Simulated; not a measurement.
# NaCl (001) on SrMoO3(001): work function and capacitance, part 2 of 7

How does NaCl (001) on SrMoO3(001) act as a gate dielectric or work-function layer?

Plane-wave DFT, PBE-D3(BJ), built-in PAW.

So far, work function, upper face (eV): step 2 (the bare metal) 2.96.

### 3. Film on the metal, relaxed, 17 atoms, units 1

System of this step: 1 unit of NaCl (001) on SrMoO3(001). The cell holds 17 atoms: 3 Sr, 9 O, 3 Mo, 1 Na and 1 Cl. Its edges and angles: a = 3.988 Å, b = 3.988 Å, c = 31.249 Å, α = 90.0°, β = 90.0°, γ = 90.0°. Regions: metal, 15 atoms (3 Sr, 9 O and 3 Mo); film, 2 atoms (1 Na and 1 Cl). Vacuum lies along c.

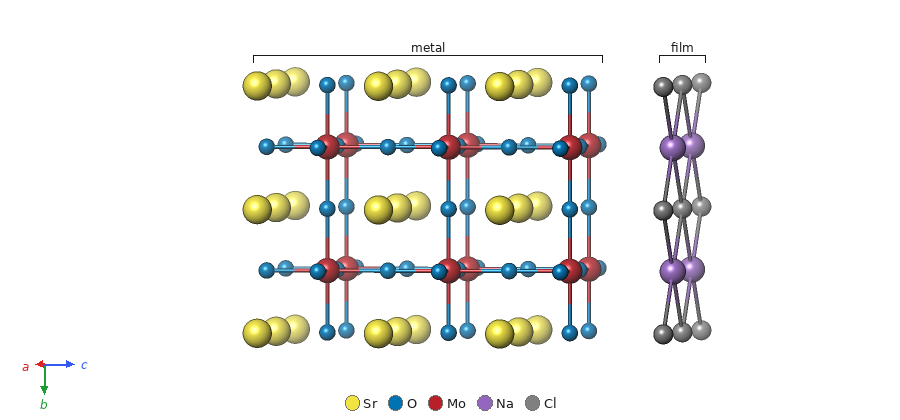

The cell of this step (strontium yellow, oxygen blue, molybdenum red, sodium purple, chlorine grey). 2×2×1 cells are drawn. Some periodic images of atoms are drawn too.

The structure is relaxed first, because levels and dipoles at a surface follow the positions of the outer atoms.

Input file input.yaml:

```yaml
crystal:
  lattice:
    - [3.98808225, 0.0, 0.0]
    - [0.0, 3.98808225, 0.0]
    - [0.0, 0.0, 31.2489831199]
  atoms:
    - { symbol: Sr, position: [0.0, 0.0, 0.2880093719] }
    - { symbol: O, position: [0.5, 0.5, 0.2880093719] }
    - { symbol: Mo, position: [0.5, 0.5, 0.3513009234] }
    - { symbol: O, position: [0.0, 0.5, 0.3513009234] }
    - { symbol: O, position: [0.5, 0.0, 0.3513009234] }
    - { symbol: Sr, position: [0.0, 0.0, 0.4145924748] }
    - { symbol: O, position: [0.5, 0.5, 0.4145924748] }
    - { symbol: Mo, position: [0.5, 0.5, 0.4778840263] }
    - { symbol: O, position: [0.0, 0.5, 0.4778840263] }
    - { symbol: O, position: [0.5, 0.0, 0.4778840263] }
    - { symbol: Sr, position: [0.0, 0.0, 0.5411755778] }
    - { symbol: O, position: [0.5, 0.5, 0.5411755778] }
    - { symbol: Mo, position: [0.5, 0.5, 0.6044671293] }
    - { symbol: O, position: [0.0, 0.5, 0.6044671293] }
    - { symbol: O, position: [0.5, 0.0, 0.6044671293] }
    - { symbol: Na, position: [0.5, 0.5, 0.7119906281] }
    - { symbol: Cl, position: [0.0, 0.0, 0.7119906281] }
kpoints:
  mp_grid: { grid: [8, 8, 1] }
hamiltonian:
  xc: pbe
  dispersion: d3bj
scf:
  occupations: { method: fermi_dirac, width: 0.1 }
  convergence: { dr2_threshold: 1.0e-09 }
efield:
  axis: 3
  dipole_correction: true
  ramp_position: 0.97
  ramp_width: 0.06
relax:
  f_tol: 0.005
  max_steps: 90
  constraints: [{ sites: [0, 1, 2, 3, 4, 5, 6] }]
output:
  write_potential: true
  write_density: true
  volumetric_format: npy
```

Started as:

```
dft run input.yaml --threads 8 --pin off --max-ram 12288MiB --backend cpu --events-out ev --progress --plain --runs-dir out
```

Numbers of over 12 decimals in the logs are rounded to 6 here.

What it wrote:

```text
[...]
Crystal: 17 atoms, lattice volume = 497.009 Å³
Basis set: ecut = 420 eV, 9729 PW (Γ), exchange–correlation on 54×54×432 points (8 copies of the dense FFT grid, shifted against one another)
Bands: 88, of which v1, the nominal top of the filled ones, is band 71 counted from 1 (70 counted from 0)
Symmetry: 8 space group operations
[...]
k-points: 15 of 64
[...]
SCF iter   1: F=—  HF=-33191.514962 eV  |F-HF|=—  |Δ(HF+E_count)|=         —  Δρ=4.38e-3  dr2=1.06e0  ethr=1.77e-3  p=-0.163 e·Å  D=-5.93e-2 V/Å  ΔV_dip=1.85 eV  dr2_dipole=5.58e-1  V_vac-E_F(+/−)=3.77/1.91 eV  ⟨swp⟩=12.1  Hψ=7579  notcnv=0  defer=12
[...]
SCF iter  13: F=-33191.485640 eV  HF=-33191.485640 eV  |F-HF|=4.00e-10  |Δ(HF+E_count)|=  8.29e-10  Δρ=1.58e-7  dr2=6.17e-10  ethr=1.00e-12  p=-0.106 e·Å  D=-3.84e-2 V/Å  ΔV_dip=1.20 eV  dr2_dipole=3.07e-10  V_vac-E_F(+/−)=3.31/2.11 eV  ⟨swp⟩=8.7  Hψ=8376  notcnv=0
[...]
SCF 1 converged in 13 iterations: F = -33191.485640 eV  dr2 = 6.17e-10
[...]
relax step   1: F+E_penalty+E_count = -33191.48564026 eV  Δ(F+E_penalty+E_count) = +0.000e0 eV  max|allowed force component| = 1.958e0 eV/Å  Δτ_max = 0.0000 Å  (13 SCF iters, accepted)
[...]
SCF iter  13: F=-33191.595934 eV  HF=-33191.595934 eV  |F-HF|=1.31e-10  |Δ(HF+E_count)|=   1.13e-9  Δρ=1.81e-7  dr2=2.78e-10  ethr=1.00e-12  p=-0.089 e·Å  D=-3.26e-2 V/Å  ΔV_dip=1.02 eV  dr2_dipole=2.14e-13  V_vac-E_F(+/−)=3.11/2.09 eV  ⟨swp⟩=8.7  Hψ=7827  notcnv=0
[...]
SCF 2 converged in 13 iterations: F = -33191.595934 eV  dr2 = 2.78e-10
relax step   2: F+E_penalty+E_count = -33191.59593376 eV  Δ(F+E_penalty+E_count) = -1.103e-1 eV  max|allowed force component| = 4.132e-1 eV/Å  Δτ_max = 0.1950 Å  (13 SCF iters, accepted)
[...]
SCF iter  11: F=-33191.637016 eV  HF=-33191.637016 eV  |F-HF|=6.48e-10  |Δ(HF+E_count)|=  5.82e-11  Δρ=2.39e-7  dr2=7.47e-10  ethr=1.00e-12  p=-0.075 e·Å  D=-2.73e-2 V/Å  ΔV_dip=0.85 eV  dr2_dipole=4.10e-10  V_vac-E_F(+/−)=2.95/2.09 eV  ⟨swp⟩=9.1  Hψ=8496  notcnv=0
[...]
SCF 3 converged in 11 iterations: F = -33191.637016 eV  dr2 = 7.47e-10
relax step   3: F+E_penalty+E_count = -33191.63701614 eV  Δ(F+E_penalty+E_count) = -4.108e-2 eV  max|allowed force component| = 9.421e-2 eV/Å  Δτ_max = 0.1952 Å  (11 SCF iters, accepted)
[...]
relax step   4: F+E_penalty+E_count = -33191.64199905 eV  Δ(F+E_penalty+E_count) = -4.983e-3 eV  max|allowed force component| = 3.616e-2 eV/Å  Δτ_max = 0.1570 Å  (11 SCF iters, accepted)
[...]
relax step   5: F+E_penalty+E_count = -33191.64263120 eV  Δ(F+E_penalty+E_count) = -6.321e-4 eV  max|allowed force component| = 6.245e-3 eV/Å  Δτ_max = 0.0677 Å  (10 SCF iters, accepted)
SCF iter   1: F=—  HF=-33191.640541 eV  |F-HF|=—  |Δ(HF+E_count)|=         —  Δρ=1.78e-4  dr2=4.56e-4  ethr=3.84e-6  p=-0.080 e·Å  D=-2.90e-2 V/Å  ΔV_dip=0.91 eV  dr2_dipole=1.48e-5  V_vac-E_F(+/−)=3.00/2.09 eV  ⟨swp⟩=3.0  Hψ=2804  notcnv=0  defer=22
[...]
SCF iter   8: F=-33191.642670 eV  HF=-33191.642670 eV  |F-HF|=1.16e-10  |Δ(HF+E_count)|=  1.24e-10  Δρ=1.75e-7  dr2=3.76e-10  ethr=1.00e-12  p=-0.079 e·Å  D=-2.87e-2 V/Å  ΔV_dip=0.90 eV  dr2_dipole=1.34e-10  V_vac-E_F(+/−)=2.99/2.10 eV  ⟨swp⟩=8.2  Hψ=7788  notcnv=0
[...]
SCF 6 converged in 8 iterations: F = -33191.642670 eV  dr2 = 3.76e-10
relax step   6: F+E_penalty+E_count = -33191.64267019 eV  Δ(F+E_penalty+E_count) = -3.899e-5 eV  max|allowed force component| = 1.973e-3 eV/Å  Δτ_max = 0.0197 Å  (8 SCF iters, accepted)
NSCF: frozen V_eff on 15 k-points
[...]
SCF converged after 8 iterations
Free energy (F): -33191.642670 eV
[...]
Internal energy: -33191.471135 eV  (E = F + TS)
E sigma→0 (E₀):  -33191.556903 eV
Entropy (-TS):   -0.171535 eV (-10.090 meV/atom)
Fermi energy:    4.322324 eV
Dipole field:    D = -0.028644 V/Å  (p = -0.078676 e·Å, saw-weighted, corrected)
Work function:   Φ+ = 2.9911 eV   Φ− = 2.0958 eV
[...]
--- Forces (eV/Å), atoms counted from 1 ---
  atom   1  Sr    -0.00000000     0.00000000     0.88419671
  atom   2  O     -0.00000000     0.00000000    -0.97420027
  atom   3  Mo     0.00000000     0.00000000    -0.22776739
  atom   4  O      0.00000000     0.00000000    -0.02515948
  atom   5  O     -0.00000000     0.00000000    -0.02515948
  atom   6  Sr    -0.00000000     0.00000000     0.14661187
  atom   7  O      0.00000000     0.00000000     0.22191080
  atom   8  Mo    -0.00000000     0.00000000    -0.00197301
  atom   9  O      0.00000000     0.00000000     0.00112411
  atom  10  O      0.00000000     0.00000000     0.00112411
  atom  11  Sr     0.00000000     0.00000000    -0.00157637
  atom  12  O     -0.00000000     0.00000000     0.00103636
  atom  13  Mo     0.00000000     0.00000000    -0.00122979
  atom  14  O     -0.00000000     0.00000000     0.00041440
  atom  15  O      0.00000000     0.00000000     0.00041440
  atom  16  Na    -0.00000000     0.00000000    -0.00050728
  atom  17  Cl     0.00000000     0.00000000     0.00072448
  max |Σ_I F_I| component: 1.58e-5 eV/Å
--- Band table (eV; the first three rows and the last of 15) ---
  k-point 0: bands = [... 67 lower, 0.7849, 2.4340, 2.5454, 2.8113, 2.8113, 2.8570, 3.8621, 3.8621, ... 13 higher]
  k-point 1: bands = [... 67 lower, 0.7761, 2.8046, 2.9154, 2.9957, 3.1419, 3.3262, 3.8757, 3.9534, ... 13 higher]
  k-point 2: bands = [... 67 lower, 0.7949, 2.8584, 3.8246, 3.8286, 3.9224, 3.9696, 4.2285, 4.3710, ... 13 higher]
  k-point 14: bands = [... 67 lower, 1.5542, 5.1543, 5.1543, 5.5011, 5.5289, 5.5289, 5.8242, 5.9240, ... 13 higher]
--- Relaxed structure (6 steps of the walk, 6 accepted, 0 SCFs on fresh bases) ---
  F+E_penalty+E_count = -33191.64267019 eV   max|allowed force component| = 1.973e-3 eV/Å
  atoms:
    - { symbol: Sr, position: [0.0, 0.0, 0.288009] }
    - { symbol: O, position: [0.5, 0.5, 0.288009] }
    - { symbol: Mo, position: [0.5, 0.5, 0.351301] }
    - { symbol: O, position: [0.0, 0.5, 0.351301] }
    - { symbol: O, position: [0.5, 0.0, 0.351301] }
    - { symbol: Sr, position: [0.0, 0.0, 0.414592] }
    - { symbol: O, position: [0.5, 0.5, 0.414592] }
    - { symbol: Mo, position: [0.5, 0.5, 0.476919] }
    - { symbol: O, position: [0, 0.5, 0.477066] }
    - { symbol: O, position: [0.5, 0.0, 0.477066] }
    - { symbol: Sr, position: [0, 0.0, 0.545174] }
    - { symbol: O, position: [0.5, 0.5, 0.540212] }
    - { symbol: Mo, position: [0.5, 0.5, 0.601789] }
    - { symbol: O, position: [0, 0.5, 0.603612] }
    - { symbol: O, position: [0.5, 0.0, 0.603612] }
    - { symbol: Na, position: [0.5, 0.5, 0.728734] }
    - { symbol: Cl, position: [0, 0.0, 0.727534] }
```

Elapsed: 56 s, on 8 threads of Arm Neoverse V2, shared host; peak memory 2.1 GiB.

The steps of the relaxation:

```csv
step,energy less that of the first step (eV),largest force component (eV/Å)
1,0.0000,1.9577
2,-0.1103,0.4132
3,-0.1514,0.0942
4,-0.1564,0.0362
5,-0.1570,0.0062
6,-0.1570,0.0020
```

Forces are held to the 8 operations that the run works with; a distortion that breaks them can't arise in this run.

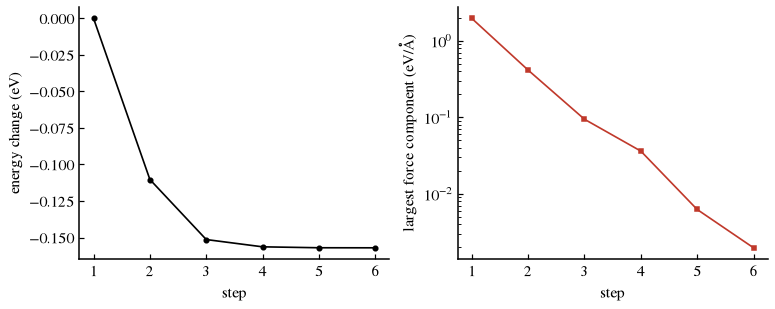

Energy and largest force along the relaxation.

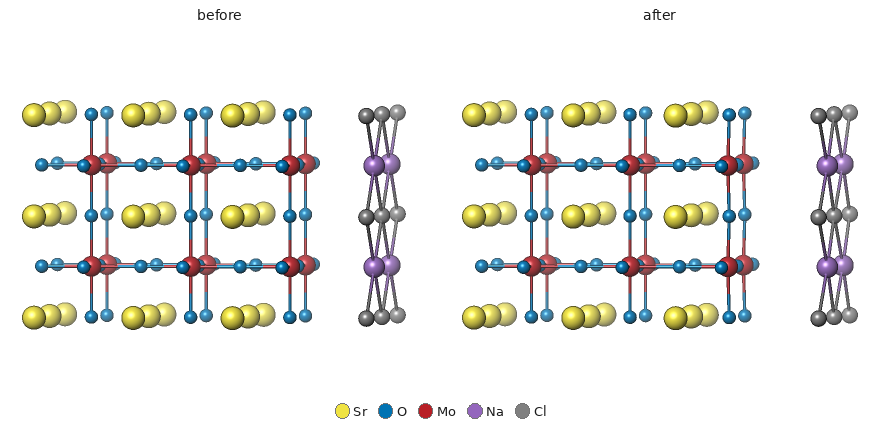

The structure before and after the relaxation, drawn at the same scale.

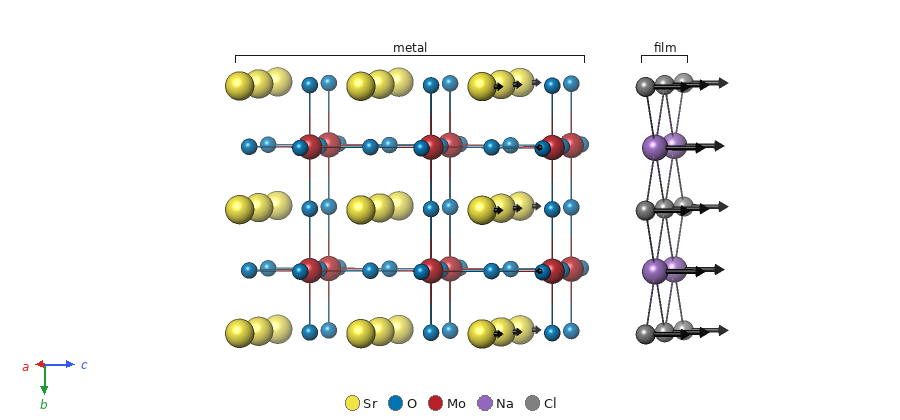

Displacements in the relaxation, exaggerated; the longest in the cell stands for 0.52 Å. 2×2×1 cells are drawn. Some periodic images of atoms are drawn too.

The atoms that moved most (Å):

```csv
atom,dx,dy,dz,length
Na16,0.000,0.000,0.523,0.523
Cl17,0.000,0.000,0.486,0.486
Sr11,0.000,0.000,0.125,0.125
Mo13,0.000,0.000,-0.084,0.084
Mo8,0.000,0.000,-0.030,0.030
O12,0.000,0.000,-0.030,0.030
O15,0.000,0.000,-0.027,0.027
O14,0.000,0.000,-0.027,0.027
```

This step gave:

```
energy at zero smearing        : -33191.5569 eV
work function, upper face      : 2.991 eV
work function, lower face      : 2.096 eV
dipole along the normal        : -0.07868 e·Å
step between the vacuum levels : 0.8954 eV
```

Running mean over 3.956 and then 2.82 Å of the planar mean; the ramp of the sawtooth is left out. The electron's electrostatic potential energy less the Fermi level by z:

```csv
z (Å),electron's electrostatic potential energy less the Fermi level (eV)
4,2.01
5,1.80
6,0.766
7,-1.34
8,-4.20
9,-7.02
10,-8.97
11,-9.84
12,-9.94
13,-9.92
14,-9.74
15,-9.65
16,-9.68
17,-9.63
18,-8.48
19,-6.19
20,-3.64
21,-1.96
22,-1.23
23,-0.899
24,-0.0177
25,1.35
26,2.58
27,2.97
28,2.98
```

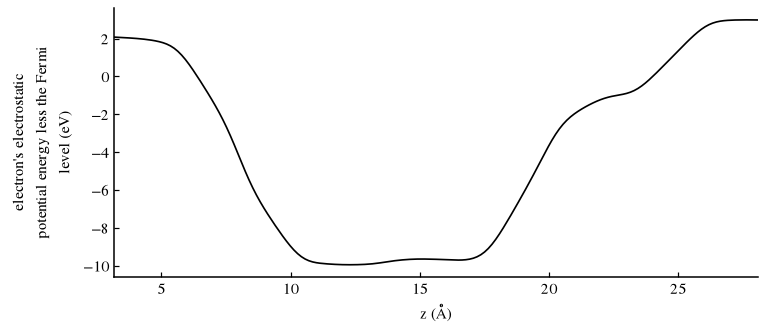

Electron's electrostatic potential energy less the Fermi level against z.

The relaxation took 6 steps and lowered the energy by 0.16 eV; the largest force on the free atoms ends at 0.0020 eV/Å.

The work function is now 2.99 eV, +0.03 eV from the bare metal.

### 4. Single point, 17 atoms, units 1, field 0.1 V/Å

A sawtooth potential applies the field, turning back in the middle of the vacuum. With the dipole correction the typed value is the field outside the slab. The induced dipole is small, so the SCF threshold is tight.

Input file input.yaml:

```yaml
crystal:
  lattice:
    - [3.98808225, 0.0, 0.0]
    - [0.0, 3.98808225, 0.0]
    - [0.0, 0.0, 31.2489831199]
  atoms:
    - { symbol: Sr, position: [0.0, 0.0, 0.2880093719] }
    - { symbol: O, position: [0.5, 0.5, 0.2880093719] }
    - { symbol: Mo, position: [0.5, 0.5, 0.3513009234] }
    - { symbol: O, position: [0.0, 0.5, 0.3513009234] }
    - { symbol: O, position: [0.5, 0.0, 0.3513009234] }
    - { symbol: Sr, position: [0.0, 0.0, 0.4145924748] }
    - { symbol: O, position: [0.5, 0.5, 0.4145924748] }
    - { symbol: Mo, position: [0.5, 0.5, 0.4769194725] }
    - { symbol: O, position: [0.0, 0.5, 0.477065635] }
    - { symbol: O, position: [0.5, 0.0, 0.477065635] }
    - { symbol: Sr, position: [0.0, 0.0, 0.5451743363] }
    - { symbol: O, position: [0.5, 0.5, 0.5402118415] }
    - { symbol: Mo, position: [0.5, 0.5, 0.6017894576] }
    - { symbol: O, position: [0.0, 0.5, 0.6036122567] }
    - { symbol: O, position: [0.5, 0.0, 0.6036122567] }
    - { symbol: Na, position: [0.5, 0.5, 0.7287338525] }
    - { symbol: Cl, position: [0.0, 0.0, 0.727534371] }
kpoints:
  mp_grid: { grid: [8, 8, 1] }
hamiltonian:
  xc: pbe
  dispersion: d3bj
scf:
  occupations: { method: fermi_dirac, width: 0.1 }
  convergence: { dr2_threshold: 1.0e-10 }
efield:
  axis: 3
  dipole_correction: true
  ramp_position: 0.97
  ramp_width: 0.06
  amplitude: 0.1
output:
  write_potential: true
  write_density: true
  volumetric_format: npy
```

What it wrote:

```text
[...]
Crystal: 17 atoms, lattice volume = 497.009 Å³
Basis set: ecut = 420 eV, 9729 PW (Γ)
Bands: 88, of which v1, the nominal top of the filled ones, is band 71 counted from 1 (70 counted from 0)
Symmetry: 8 space group operations
[...]
k-points: 15 of 64
[...]
SCF iter   1: F=—  HF=-33214.174658 eV  |F-HF|=—  |Δ(HF+E_count)|=         —  Δρ=1.19e-1  dr2=9.82e1  ethr=3.10e-3  p=0.149 e·Å  D=5.43e-2 V/Å  ΔV_dip=-1.70 eV  dr2_dipole=3.71e0  V_vac-E_F(+/−)=5.68/4.51 eV  ⟨swp⟩=12.3  Hψ=7504  notcnv=0
[...]
SCF iter  38: F=-33191.641256 eV  HF=-33191.641256 eV  |F-HF|=1.16e-10  |Δ(HF+E_count)|=  1.24e-10  Δρ=7.99e-8  dr2=5.42e-11  ethr=1.00e-12  p=0.074 e·Å  D=2.70e-2 V/Å  ΔV_dip=-0.85 eV  dr2_dipole=1.21e-13  V_vac-E_F(+/−)=3.76/1.73 eV  ⟨swp⟩=19.6  Hψ=6867  notcnv=0
[...]
SCF 1 converged in 38 iterations: F = -33191.641256 eV  dr2 = 5.42e-11
[...]
SCF converged after 38 iterations
Free energy (F): -33191.641256 eV
[...]
Internal energy: -33191.469173 eV  (E = F + TS)
E sigma→0 (E₀):  -33191.555215 eV
Entropy (-TS):   -0.172083 eV (-10.123 meV/atom)
Fermi energy:    4.201041 eV
Dipole field:    D = 0.027049 V/Å  (p = 0.074293 e·Å, saw-weighted, corrected)
Work function:   not extracted (applied field tilts the vacuum); planar V_es + V_field profile in the machine report
[...]
--- Band table (eV; the first three rows and the last of 15) ---
  k-point 0: bands = [... 67 lower, 0.8239, 2.3139, 2.4255, 2.6930, 2.6930, 2.7369, 3.7442, 3.7442, ... 13 higher]
  k-point 1: bands = [... 67 lower, 0.8316, 2.6858, 2.7957, 2.8759, 3.0239, 3.2068, 3.7577, 3.8352, ... 13 higher]
  k-point 2: bands = [... 67 lower, 0.8504, 2.7398, 3.7045, 3.7098, 3.8048, 3.8508, 4.1096, 4.2531, ... 13 higher]
  k-point 14: bands = [... 67 lower, 1.4416, 5.0352, 5.0352, 5.4104, 5.4104, 5.4143, 5.7047, 5.8059, ... 13 higher]
```

Run time: 35 s. Hardware: 8 threads; peak memory 2.1 GiB; 4.6 min of CPU time.

In the SCF lines HF is the Harris–Foulkes energy and dr2 the Hartree energy of the density residual, in eV; the loop may stop once dr2 is under the threshold and the program's other checks hold. Hψ counts applications of the Hamiltonian.

This step gave:

```
energy at zero smearing : -33191.5552 eV
dipole along the normal : 0.07429 e·Å
```

The dipole is 0.0743 e·Å.

### 5. Single point, 17 atoms, units 1, field -0.1 V/Å

input.yaml, as its differences from that of step 4:

```diff
@@ -36,3 +36,3 @@
   ramp_width: 0.06
-  amplitude: 0.1
+  amplitude: -0.1
 output:
```

What it wrote:

```text
[...]
Crystal: 17 atoms, lattice volume = 497.009 Å³
Basis set: ecut = 420 eV, 9729 PW (Γ)
Bands: 88, of which v1, the nominal top of the filled ones, is band 71 counted from 1 (70 counted from 0)
Symmetry: 8 space group operations
[...]
k-points: 15 of 64
[...]
SCF iter   1: F=—  HF=-33214.206350 eV  |F-HF|=—  |Δ(HF+E_count)|=         —  Δρ=1.19e-1  dr2=9.86e1  ethr=3.10e-3  p=-0.149 e·Å  D=-5.43e-2 V/Å  ΔV_dip=1.70 eV  dr2_dipole=4.15e0  V_vac-E_F(+/−)=4.52/5.71 eV  ⟨swp⟩=12.1  Hψ=7463  notcnv=0
[...]
SCF iter  22: F=-33191.656910 eV  HF=-33191.656910 eV  |F-HF|=1.82e-10  |Δ(HF+E_count)|=  7.57e-10  Δρ=6.67e-8  dr2=5.20e-11  ethr=1.00e-12  p=-0.230 e·Å  D=-8.37e-2 V/Å  ΔV_dip=2.62 eV  dr2_dipole=4.58e-12  V_vac-E_F(+/−)=2.16/2.43 eV  ⟨swp⟩=19.1  Hψ=7335  notcnv=0
SCF 1 converged in 22 iterations: F = -33191.656910 eV  dr2 = 5.20e-11
[...]
SCF converged after 22 iterations
Free energy (F): -33191.656910 eV
[...]
Internal energy: -33191.486047 eV  (E = F + TS)
E sigma→0 (E₀):  -33191.571478 eV
Entropy (-TS):   -0.170862 eV (-10.051 meV/atom)
Fermi energy:    4.439088 eV
Dipole field:    D = -0.083731 V/Å  (p = -0.229980 e·Å, saw-weighted, corrected)
Work function:   not extracted (applied field tilts the vacuum); planar V_es + V_field profile in the machine report
[...]
--- Band table (eV; the first three rows and the last of 15) ---
  k-point 0: bands = [... 67 lower, 0.8929, 2.5496, 2.6607, 2.9250, 2.9250, 2.9727, 3.9752, 3.9752, ... 13 higher]
  k-point 1: bands = [... 67 lower, 0.7590, 2.9188, 3.0306, 3.1108, 3.2552, 3.4411, 3.9889, 4.0669, ... 13 higher]
  k-point 2: bands = [... 67 lower, 0.8759, 2.9724, 3.9401, 3.9428, 4.0353, 4.0838, 4.3430, 4.4843, ... 13 higher]
  k-point 14: bands = [... 67 lower, 1.6620, 5.2687, 5.2687, 5.5828, 5.6428, 5.6428, 5.9393, 6.0374, ... 13 higher]
```

Wall time 26 s (8 threads); peak memory 2.1 GiB; 3.4 min of CPU time.

This step gave:

* energy at zero smearing: -33191.5715 eV
* dipole along the normal: -0.2300 e·Å

The dipole is -0.230 e·Å.

(Part 2 of 7 ends here.)

[Logs are printed without paths, hosts, clocks, repeated set-up lines and the standing remarks that a program may print on its own settings, such as how far it seeks lower states.]

[Hosts, paths, dates, database ids (printed as entryN), source tags and the programs' standing remarks are cut or masked in the printed files.]

[Maps of the electrostatic potential energy from the program leave out the sawtooth potential of an applied field or a dipole correction, so their vacuum need not be flat; planar profiles and work functions include it.]
